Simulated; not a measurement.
# I on Pd(100): change of the work function

Wanted: Δφ(θ) for I/Pd(100), starting from the top site.

Main program and level: unnamed code; plane-wave DFT, PBE, built-in PAW.

## 1. The structure

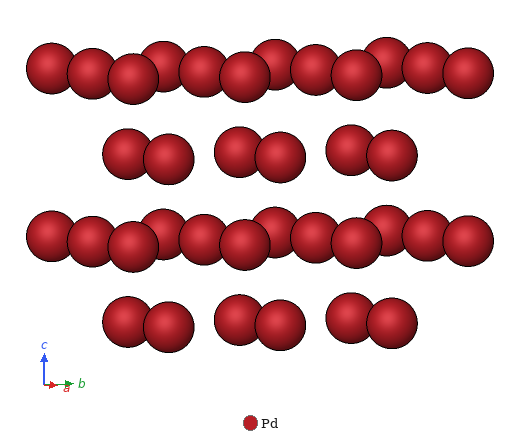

The cell as given, from the side, with the c axis up (palladium red). 2×3×1 cells are drawn. Some periodic images of atoms are drawn too.

The cell holds 4 atoms: 4 Pd. Its edges and angles: a = 2.751 Å, b = 2.751 Å, c = 23.835 Å, α = 90.0°, β = 90.0°, γ = 90.0°. Vacuum lies along c.

## 2. The clean slab

The bare slab comes first, as the zero from which every change is counted. The two lowest layers are held at bulk places and the upper ones relax. The dipole correction removes the false field that a one-sided slab makes across the periodic vacuum, so each face gets a flat vacuum level of its own.

The input, input.yaml:

```yaml
crystal:
  lattice:
    - [2.7506453788, 0.0, 0.0]
    - [0.0, 2.7506453788, 0.0]
    - [0.0, 0.0, 23.835]
  atoms:
    - { symbol: Pd, position: [0.5, 0.5, 0.3775959723] }
    - { symbol: Pd, position: [0.0, 0.0, 0.4591986574] }
    - { symbol: Pd, position: [0.5, 0.5, 0.5408013426] }
    - { symbol: Pd, position: [0.0, 0.0, 0.6224040277] }
kpoints:
  mp_grid: { grid: [11, 11, 1] }
hamiltonian:
  xc: pbe
scf:
  occupations: { method: fermi_dirac, width: 0.1 }
  convergence: { dr2_threshold: 1.0e-08 }
efield:
  axis: 3
  dipole_correction: true
  ramp_position: 0.97
  ramp_width: 0.06
relax:
  f_tol: 0.02
  max_steps: 60
  constraints: [{ sites: [0, 1] }]
output:
  write_potential: true
  write_density: true
  volumetric_format: npy
```

Started as:

```sh
$ dft run input.yaml --threads 4 --pin off --max-ram 12288MiB --backend cpu --events-out ev --progress --plain --runs-dir out
```

Numbers of over 12 decimals in the logs are rounded to 6 here.

Log:

```text
Engine: dft, aarch64-unknown-linux-gnu
Pseudopotentials: kind: paw
Pseudopotential: Pd, paw, valence charge 18, recommended cutoff 420 eV (normal), Pd.paw
Functional definition: PBE
  parameter kappa = 0.804
  parameter beta = 0.066725
  exchange = pbe_x(kappa = kappa, mu = beta*pi^2/3)
  correlation = pbe_c(beta = beta)
Crystal: 4 atoms, lattice volume = 180.337 Å³
Basis set: ecut = 420 eV, 3579 PW (Γ), exchange–correlation on 40×40×320 points (8 copies of the dense FFT grid, shifted against one another)
Bands: 44, of which v1, the nominal top of the filled ones, is band 36 counted from 1 (35 counted from 0)
Symmetry: 8 space group operations
k-points: 21 of 121
Non-local potential: Pd, projectors of the file, l = 0: 2, l = 1: 2, l = 2: 2, l = 3: 1
PAW form: soft (Blöchl's): semilocal exchange-correlation on the pseudo side does not see the compensation charge
PAW one-centre angular grid: Pd, 590 points (default); XC on 64 Gauss nodes
Initial density: superposition of atomic densities (neutral atoms: chi_scale 0, normalization atom), corrected by the library's trained network
Initial wavefunctions: pseudopotential atomic-orbital guess
Functional: x = pbe(κ = 0.804, μ = 0.219515), c = pbe(β = 0.066725)
SCF iter   1: F=—  HF=-27890.100199 eV  |F-HF|=—  |Δ(HF+E_count)|=         —  Δρ=8.21e-3  dr2=7.83e-1  ethr=1.77e-3  p=0.000 e·Å  D=1.08e-13 V/Å  ΔV_dip=-0.00 eV  dr2_dipole=9.41e-8  V_vac-E_F(+/−)=4.79/4.79 eV  ⟨swp⟩=8.6  Hψ=4200  notcnv=0  defer=8
efield: sawtooth ramp at fractional position 0.9700 (set: `efield.ramp_position`, or a place that a band, a saddle search or an elastic batch's reference lends), width 0.0600; the density the first Hamiltonian is built on has a dipole p = 0.000 e·Å; the dipole correction subtracts the counter field D = 1.08e-13 V/Å, which shifts the + side's vacuum level by -0.00 eV against the − side's; the planar-averaged density in the ramp window peaks in size at 7.1e-6 e/Å³
preconditioner: auto → LDOS  [metal: Δε(μ)=0.013 eV  Ē_g=7.035 eV  σ=0.100 eV  W_gap=0.03  n_scr=28 (ndim 8)  ℏωp=17.5 eV  f_vac=0.617  D(μ)=8.06/eV (n_scr^D=72)  β→1.0]
SCF iter   2: F=—  HF=-27890.084058 eV  |F-HF|=—  |Δ(HF+E_count)|=   1.61e-2  Δρ=7.04e-3  dr2=1.29e-1  ethr=1.09e-3  p=0.000 e·Å  D=1.61e-5 V/Å  ΔV_dip=-0.00 eV  dr2_dipole=1.69e-7  V_vac-E_F(+/−)=5.14/5.14 eV  ⟨swp⟩=2.7  Hψ=1230  notcnv=0  defer=26
SCF iter   3: F=—  HF=-27890.071524 eV  |F-HF|=—  |Δ(HF+E_count)|=   1.25e-2  Δρ=2.89e-3  dr2=7.72e-2  ethr=1.80e-4  p=0.000 e·Å  D=3.33e-6 V/Å  ΔV_dip=-0.00 eV  dr2_dipole=1.22e-8  V_vac-E_F(+/−)=5.03/5.03 eV  ⟨swp⟩=2.2  Hψ=1422  notcnv=0  defer=26
SCF iter   4: F=—  HF=-27890.069106 eV  |F-HF|=—  |Δ(HF+E_count)|=   2.42e-3  Δρ=7.04e-4  dr2=1.47e-3  ethr=1.07e-4  p=0.000 e·Å  D=1.04e-6 V/Å  ΔV_dip=-0.00 eV  dr2_dipole=3.66e-9  V_vac-E_F(+/−)=5.09/5.09 eV  ⟨swp⟩=1.7  Hψ=928  notcnv=0  defer=26
SCF iter   5: F=—  HF=-27890.069467 eV  |F-HF|=—  |Δ(HF+E_count)|=   3.61e-4  Δρ=2.45e-4  dr2=9.01e-5  ethr=2.05e-6  p=0.000 e·Å  D=2.98e-6 V/Å  ΔV_dip=-0.00 eV  dr2_dipole=3.10e-9  V_vac-E_F(+/−)=5.10/5.10 eV  ⟨swp⟩=2.0  Hψ=1383  notcnv=0  defer=26
SCF iter   6: F=—  HF=-27890.069652 eV  |F-HF|=—  |Δ(HF+E_count)|=   1.85e-4  Δρ=4.93e-5  dr2=6.36e-6  ethr=1.25e-7  p=0.000 e·Å  D=2.56e-7 V/Å  ΔV_dip=-0.00 eV  dr2_dipole=1.05e-10  V_vac-E_F(+/−)=5.09/5.09 eV  ⟨swp⟩=2.0  Hψ=1394  notcnv=0  defer=26
SCF iter   7: F=—  HF=-27890.069653 eV  |F-HF|=—  |Δ(HF+E_count)|=   6.59e-7  Δρ=2.18e-5  dr2=1.13e-6  ethr=8.83e-9  p=0.000 e·Å  D=2.07e-7 V/Å  ΔV_dip=-0.00 eV  dr2_dipole=4.90e-12  V_vac-E_F(+/−)=5.09/5.09 eV  ⟨swp⟩=2.8  Hψ=1609  notcnv=0  defer=26
SCF iter   8: F=—  HF=-27890.069653 eV  |F-HF|=—  |Δ(HF+E_count)|=   2.72e-7  Δρ=7.13e-6  dr2=1.40e-7  ethr=1.57e-9  p=0.000 e·Å  D=7.15e-8 V/Å  ΔV_dip=-0.00 eV  dr2_dipole=3.57e-13  V_vac-E_F(+/−)=5.09/5.09 eV  ⟨swp⟩=2.5  Hψ=1586  notcnv=0  defer=26
SCF iter   9: F=—  HF=-27890.069653 eV  |F-HF|=—  |Δ(HF+E_count)|=   1.32e-7  Δρ=2.66e-6  dr2=1.07e-8  ethr=1.94e-10  p=-0.000 e·Å  D=-2.17e-8 V/Å  ΔV_dip=0.00 eV  dr2_dipole=4.96e-13  V_vac-E_F(+/−)=5.09/5.09 eV  ⟨swp⟩=2.1  Hψ=1357  notcnv=0  defer=26
SCF iter  10: F=-27890.069653 eV  HF=-27890.069653 eV  |F-HF|=1.04e-8  |Δ(HF+E_count)|=   7.48e-8  Δρ=6.03e-7  dr2=5.84e-10  ethr=1.39e-11  p=-0.000 e·Å  D=-3.41e-9 V/Å  ΔV_dip=0.00 eV  dr2_dipole=1.19e-13  V_vac-E_F(+/−)=5.09/5.09 eV  ⟨swp⟩=9.1  Hψ=6022  notcnv=0
SCF 1 converged in 10 iterations: F = -27890.069653 eV  dr2 = 5.84e-10
  greatest PAW one-centre occupation: 0.999 electrons in one spin orbital (limit 2), on the Pd atom at site 3 (counted from 0), in its partial waves of l = 0
relax step   1: F+E_penalty+E_count = -27890.06965335 eV  Δ(F+E_penalty+E_count) = +0.000e0 eV  max|allowed force component| = 2.005e-1 eV/Å  Δτ_max = 0.0000 Å  (10 SCF iters, accepted)
Initial density: handed on by an earlier stage of this run
Initial wavefunctions: those handed on with the density
iter 1 solved again at ethr=1.93e-4 eV; its pass at ethr=3.10e-3 eV (dr2=1.39e-1 eV) is discarded
SCF iter   1: F=—  HF=-27890.110763 eV  |F-HF|=—  |Δ(HF+E_count)|=         —  Δρ=8.18e-3  dr2=1.58e-1  ethr=1.93e-4  p=-0.000 e·Å  D=-2.79e-7 V/Å  ΔV_dip=0.00 eV  dr2_dipole=7.53e-3  V_vac-E_F(+/−)=5.12/5.12 eV  ⟨swp⟩=2.0  Hψ=3630  notcnv=0  defer=25
efield: sawtooth ramp at fractional position 0.9700 (set: `efield.ramp_position`, or a place that a band, a saddle search or an elastic batch's reference lends), width 0.0600; the density the first Hamiltonian is built on has a dipole p = -0.000 e·Å; the dipole correction subtracts the counter field D = -2.79e-7 V/Å, which shifts the + side's vacuum level by +0.00 eV against the − side's; the planar-averaged density in the ramp window peaks in size at 2.3e-6 e/Å³
eigensolver tolerance schedule calibrated: the retry pair's looser diagonalisation under-reported the residual by θ = 0.12 (0.10/decade); ethr = c·dr2/N_el runs at the constant in force after the calibration composes with the one it found (an armed cap, an earlier calibration), c = 9.5e-2
preconditioner: auto → LDOS  [metal: Δε(μ)=0.018 eV  Ē_g=7.176 eV  σ=0.100 eV  W_gap=0.05  n_scr=28 (ndim 8)  ℏωp=17.5 eV  f_vac=0.612  D(μ)=8.11/eV (n_scr^D=72)  β→1.0]
SCF iter   2: F=—  HF=-27890.114999 eV  |F-HF|=—  |Δ(HF+E_count)|=   4.24e-3  Δρ=6.17e-3  dr2=1.85e-1  ethr=1.93e-4  p=0.010 e·Å  D=9.68e-3 V/Å  ΔV_dip=-0.23 eV  dr2_dipole=2.68e-2  V_vac-E_F(+/−)=4.87/5.10 eV  ⟨swp⟩=2.6  Hψ=1712  notcnv=0  defer=25
[...]
SCF iter   8: F=—  HF=-27890.081324 eV  |F-HF|=—  |Δ(HF+E_count)|=   1.51e-5  Δρ=2.36e-5  dr2=3.51e-6  ethr=2.11e-8  p=-0.000 e·Å  D=-1.80e-4 V/Å  ΔV_dip=0.00 eV  dr2_dipole=6.78e-8  V_vac-E_F(+/−)=5.11/5.10 eV  ⟨swp⟩=1.6  Hψ=960  notcnv=0  defer=26
SCF iter   9: F=—  HF=-27890.081327 eV  |F-HF|=—  |Δ(HF+E_count)|=   3.82e-6  Δρ=7.43e-6  dr2=2.66e-7  ethr=4.66e-9  p=-0.000 e·Å  D=-1.86e-4 V/Å  ΔV_dip=0.00 eV  dr2_dipole=7.70e-9  V_vac-E_F(+/−)=5.11/5.10 eV  ⟨swp⟩=1.7  Hψ=1059  notcnv=0  defer=26
SCF iter  10: F=—  HF=-27890.081328 eV  |F-HF|=—  |Δ(HF+E_count)|=   2.53e-7  Δρ=2.37e-6  dr2=3.82e-8  ethr=3.52e-10  p=-0.000 e·Å  D=-1.85e-4 V/Å  ΔV_dip=0.00 eV  dr2_dipole=1.97e-9  V_vac-E_F(+/−)=5.11/5.10 eV  ⟨swp⟩=1.9  Hψ=1214  notcnv=0  defer=26
SCF iter  11: F=-27890.081328 eV  HF=-27890.081328 eV  |F-HF|=3.00e-9  |Δ(HF+E_count)|=   2.81e-8  Δρ=1.00e-6  dr2=3.92e-9  ethr=1.33e-11  p=-0.000 e·Å  D=-1.84e-4 V/Å  ΔV_dip=0.00 eV  dr2_dipole=1.41e-11  V_vac-E_F(+/−)=5.11/5.10 eV  ⟨swp⟩=9.3  Hψ=6082  notcnv=0
SCF 2 converged in 11 iterations: F = -27890.081328 eV  dr2 = 3.92e-9
  greatest PAW one-centre occupation: 0.999 electrons in one spin orbital (limit 2), on the Pd atom at site 0 (counted from 0), in its partial waves of l = 0
relax step   2: F+E_penalty+E_count = -27890.08132776 eV  Δ(F+E_penalty+E_count) = -1.167e-2 eV  max|allowed force component| = 6.613e-2 eV/Å  Δτ_max = 0.1300 Å  (11 SCF iters, accepted)
SCF iter   1: F=—  HF=-27890.084827 eV  |F-HF|=—  |Δ(HF+E_count)|=         —  Δρ=2.33e-3  dr2=2.70e-2  ethr=1.35e-4  p=-0.000 e·Å  D=-1.84e-4 V/Å  ΔV_dip=0.00 eV  dr2_dipole=5.22e-3  V_vac-E_F(+/−)=5.10/5.09 eV  ⟨swp⟩=3.2  Hψ=1970  notcnv=0  defer=26
efield: sawtooth ramp at fractional position 0.9700 (set: `efield.ramp_position`, or a place that a band, a saddle search or an elastic batch's reference lends), width 0.0600; the density the first Hamiltonian is built on has a dipole p = -0.000 e·Å; the dipole correction subtracts the counter field D = -1.84e-4 V/Å, which shifts the + side's vacuum level by +0.00 eV against the − side's; the planar-averaged density in the ramp window peaks in size at 9.5e-7 e/Å³
preconditioner: auto → LDOS  [metal: Δε(μ)=0.006 eV  Ē_g=7.143 eV  σ=0.100 eV  W_gap=0.01  n_scr=28 (ndim 8)  ℏωp=17.5 eV  f_vac=0.612  D(μ)=8.11/eV (n_scr^D=72)  β→1.0]
SCF iter   2: F=—  HF=-27890.084505 eV  |F-HF|=—  |Δ(HF+E_count)|=   3.22e-4  Δρ=1.57e-3  dr2=1.23e-2  ethr=3.75e-5  p=-0.002 e·Å  D=-2.28e-3 V/Å  ΔV_dip=0.05 eV  dr2_dipole=1.91e-3  V_vac-E_F(+/−)=5.16/5.10 eV  ⟨swp⟩=2.0  Hψ=1605  notcnv=0  defer=26
SCF iter   3: F=—  HF=-27890.082618 eV  |F-HF|=—  |Δ(HF+E_count)|=   1.89e-3  Δρ=5.35e-4  dr2=1.42e-3  ethr=1.71e-5  p=0.000 e·Å  D=1.73e-4 V/Å  ΔV_dip=-0.00 eV  dr2_dipole=1.44e-4  V_vac-E_F(+/−)=5.10/5.10 eV  ⟨swp⟩=2.0  Hψ=1401  notcnv=0  defer=26
SCF iter   4: F=—  HF=-27890.082462 eV  |F-HF|=—  |Δ(HF+E_count)|=   1.56e-4  Δρ=1.64e-4  dr2=7.29e-5  ethr=1.97e-6  p=-0.000 e·Å  D=-4.63e-5 V/Å  ΔV_dip=0.00 eV  dr2_dipole=8.33e-6  V_vac-E_F(+/−)=5.10/5.10 eV  ⟨swp⟩=2.0  Hψ=1289  notcnv=0  defer=26
SCF iter   5: F=—  HF=-27890.082513 eV  |F-HF|=—  |Δ(HF+E_count)|=   5.10e-5  Δρ=3.43e-5  dr2=8.78e-6  ethr=1.01e-7  p=-0.000 e·Å  D=-1.04e-4 V/Å  ΔV_dip=0.00 eV  dr2_dipole=2.83e-6  V_vac-E_F(+/−)=5.10/5.10 eV  ⟨swp⟩=2.6  Hψ=1489  notcnv=0  defer=26
SCF iter   6: F=—  HF=-27890.082511 eV  |F-HF|=—  |Δ(HF+E_count)|=   2.35e-6  Δρ=1.63e-5  dr2=6.87e-7  ethr=1.22e-8  p=-0.000 e·Å  D=-1.01e-4 V/Å  ΔV_dip=0.00 eV  dr2_dipole=5.16e-8  V_vac-E_F(+/−)=5.10/5.10 eV  ⟨swp⟩=1.5  Hψ=1017  notcnv=0  defer=26
SCF iter   7: F=—  HF=-27890.082511 eV  |F-HF|=—  |Δ(HF+E_count)|=   5.42e-7  Δρ=8.26e-6  dr2=2.47e-7  ethr=9.54e-10  p=-0.000 e·Å  D=-1.19e-4 V/Å  ΔV_dip=0.00 eV  dr2_dipole=1.59e-9  V_vac-E_F(+/−)=5.10/5.10 eV  ⟨swp⟩=1.7  Hψ=1075  notcnv=0  defer=26
SCF iter   8: F=—  HF=-27890.082511 eV  |F-HF|=—  |Δ(HF+E_count)|=   1.20e-8  Δρ=3.59e-6  dr2=7.74e-8  ethr=3.44e-10  p=-0.000 e·Å  D=-1.33e-4 V/Å  ΔV_dip=0.00 eV  dr2_dipole=5.05e-10  V_vac-E_F(+/−)=5.10/5.10 eV  ⟨swp⟩=1.1  Hψ=904  notcnv=0  defer=26
SCF iter   9: F=-27890.082511 eV  HF=-27890.082511 eV  |F-HF|=1.42e-8  |Δ(HF+E_count)|=   2.15e-8  Δρ=1.75e-6  dr2=8.26e-9  ethr=1.39e-11  p=-0.000 e·Å  D=-1.33e-4 V/Å  ΔV_dip=0.00 eV  dr2_dipole=1.51e-11  V_vac-E_F(+/−)=5.10/5.10 eV  ⟨swp⟩=8.2  Hψ=6325  notcnv=0
SCF 3 converged in 9 iterations: F = -27890.082511 eV  dr2 = 8.26e-9
relax step   3: F+E_penalty+E_count = -27890.08251139 eV  Δ(F+E_penalty+E_count) = -1.184e-3 eV  max|allowed force component| = 2.316e-3 eV/Å  Δτ_max = 0.0327 Å  (9 SCF iters, accepted)
NSCF: frozen V_eff on 21 k-points
the band table was solved once a step of the walk had ended and its energy, with any forces and stress, was formed, with the checks that follow a solve (5162 applications of the Hamiltonian). They found nothing against the state; the energy, forces and stress were not computed again (output.eigenvalues in the input reference)
WARN: The input density's exchange-correlation potential varies sharply where the density is thin. Do not read a vacuum level from v_tot or v_xc, or from such a field of the output density. On a cell that repeats whose density bears no net charge and no dipole along the vacuum's axis use v_es (v_loc + v_h of the components); under efield.dipole_correction with no amplitude use v_es + v_field, which holds any external [...]
SCF converged after 9 iterations
Free energy (F): -27890.082511 eV
Harris-Foulkes:  -27890.082511 eV  (|F-HF|=1.42e-8)
Internal energy: -27889.825125 eV  (E = F + TS)
E sigma→0 (E₀):  -27889.953818 eV
Entropy (-TS):   -0.257386 eV (-64.347 meV/atom)
Fermi energy:    3.056890 eV
Dipole field:    D = -0.000128 V/Å  (p = -0.000127 e·Å, saw-weighted, corrected)
Work function:   Φ+ = 5.1043 eV   Φ− = 5.1013 eV
Levels:          The Fermi level and band energies are counted from a zero that moves with the ramp; work functions are not
--- Per-component energies (eV) ---
  E_band       = -1731.108540
  E_kinetic    = 2053.375063
  E_local      = -119246.367240  (includes V_loc(G=0)·N_el)
  E_nonlocal   = 870.754065
  E_hartree    = 58376.764909
  E_xc         = -671.926310
  E_vxc        = -842.552198  (∫ρ·V_xc dr)
  E_paw        = -15002.313891  (= ΣΔE_a)
  E_vpaw       = -1319.837397  (= ΣTr[D̂ρ^β])
  E_aug_tail   = 0.000880  (compensation charges beyond the density's cutoff)
  E_efield     = 0.000000  (sawtooth field / dipole correction)
  E_vefield    = 0.000362  (∫n·V_field dr)
  E_ewald      = 45729.887397
  E_smearing   = -0.257386  (= −TS)
  E_closure    = -0.000000  (closes the sum)
  Σ components = -27890.082511   (vs F -27890.082511, Δ=0.00e0)
--- Forces (eV/Å), atoms counted from 1 ---
  atom   1  Pd    -0.00000000     0.00000000    -0.18792898
  atom   2  Pd     0.00000000     0.00000000     0.18365842
  atom   3  Pd     0.00000000     0.00000000     0.00231618
  atom   4  Pd     0.00000000     0.00000000     0.00198807
  max |Σ_I F_I| component: 3.37e-5 eV/Å
--- Band table (eV; the first three rows and the last of 21) ---
  k-point 0: bands = [... 32 lower, 2.4691, 2.5271, 2.5271, 2.9198, 3.0495, 3.1533, 3.1533, 4.1603, ... 4 higher]
  k-point 1: bands = [... 32 lower, 2.2537, 2.2677, 2.7047, 2.7875, 2.9094, 2.9680, 3.1910, 4.5967, ... 4 higher]
  k-point 2: bands = [... 32 lower, 1.9790, 2.1076, 2.5826, 2.6164, 2.9631, 3.1693, 3.2981, 5.4608, ... 4 higher]
  k-point 20: bands = [... 32 lower, 3.2075, 3.2851, 3.5512, 3.6043, 7.0416, 7.8978, 9.1471, 10.0848, ... 4 higher]
--- Relaxed structure (3 steps of the walk, 3 accepted, 0 SCFs on fresh bases) ---
  F+E_penalty+E_count = -27890.08251139 eV   max|allowed force component| = 2.316e-3 eV/Å
  atoms:
    - { symbol: Pd, position: [0.5, 0.5, 0.377596] }
    - { symbol: Pd, position: [0.0, 0.0, 0.459199] }
    - { symbol: Pd, position: [0.5, 0.5, 0.543317] }
    - { symbol: Pd, position: [0, 0.0, 0.626484] }
```

It took 14 s on 4 threads of Arm Neoverse V1, shared host; peak memory 0.5 GiB.

Step by step:

```tsv
step	energy less that of the first step (eV)	largest force component (eV/Å)
1	0.0000	0.2005
2	-0.0117	0.0661
3	-0.0129	0.0023
```

The run keeps the 8 symmetry operations that it works with, so distortions that break them were not tested.

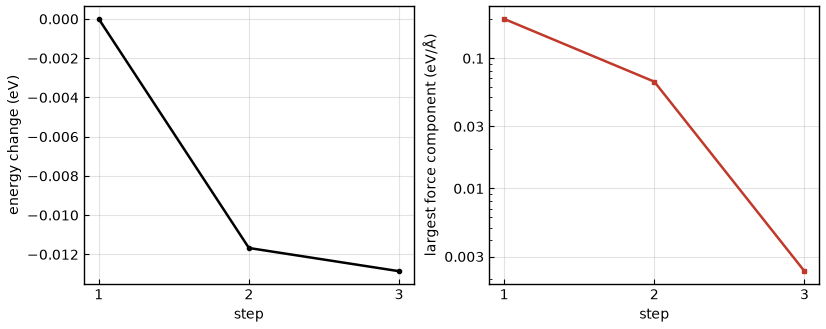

Energy and largest force along the relaxation.

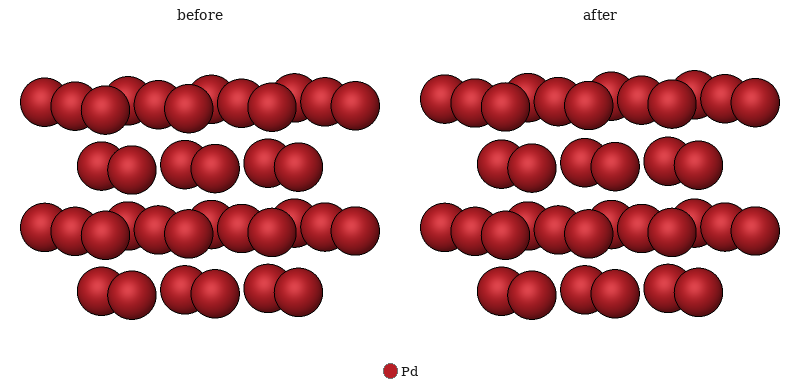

Before and after, at one scale.

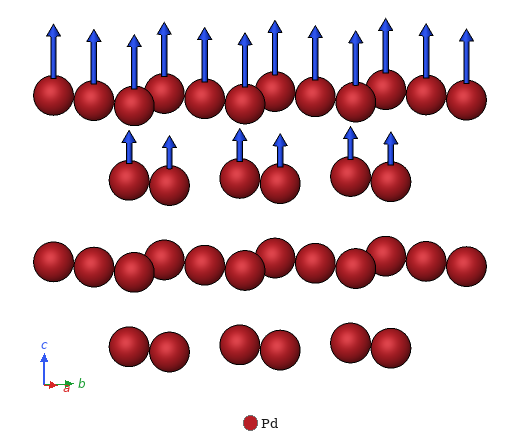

Displacements in the relaxation, exaggerated; the longest in the cell stands for 0.10 Å. 2×3×1 cells are drawn. Some periodic images of atoms are drawn too.

The atoms that moved most (Å):

```tsv
atom	dx	dy	dz	length
Pd4	0.000	0.000	0.097	0.097
Pd3	0.000	0.000	0.060	0.060
```

This step gave:

* energy at zero smearing: -27889.9538 eV
* work function, upper face: 5.104 eV
* dipole along the normal: -1.27e-4 e·Å

Running mean over 1.945 Å of the planar mean; the ramp of the sawtooth is left out. Electron's electrostatic potential energy less the Fermi level against z:

```tsv
z (Å)	electron's electrostatic potential energy less the Fermi level (eV)
3	5.10
4	5.10
5	5.10
6	5.06
7	4.54
8	-1.67
9	-8.07
10	-8.46
11	-8.49
12	-8.02
13	-8.43
14	-8.05
15	-7.89
16	-0.965
17	4.64
18	5.07
19	5.10
20	5.10
```

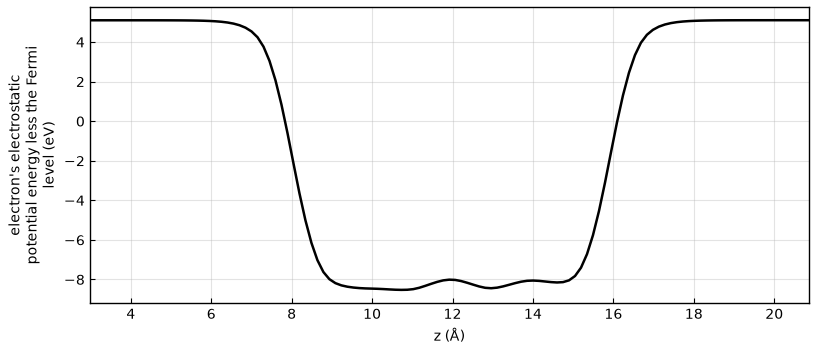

Electron's electrostatic potential energy less the Fermi level, plotted against z.

The relaxation took 3 steps and lowered the energy by 0.013 eV; the largest force on the free atoms ends at 0.0023 eV/Å.

The work function of the upper face is 5.10 eV.

[end of part 1 of 5]

[Logs are printed without paths, hosts, clocks, repeated set-up lines and the standing remarks that a program may print on its own settings, such as how far it seeks lower states.]

[Hosts, paths, dates, database ids (printed as entryN), source tags and the programs' standing remarks are cut or masked in the printed files.]

[Maps of the electrostatic potential energy from the program leave out the sawtooth potential of an applied field or a dipole correction, so their vacuum need not be flat; planar profiles and work functions include it.]
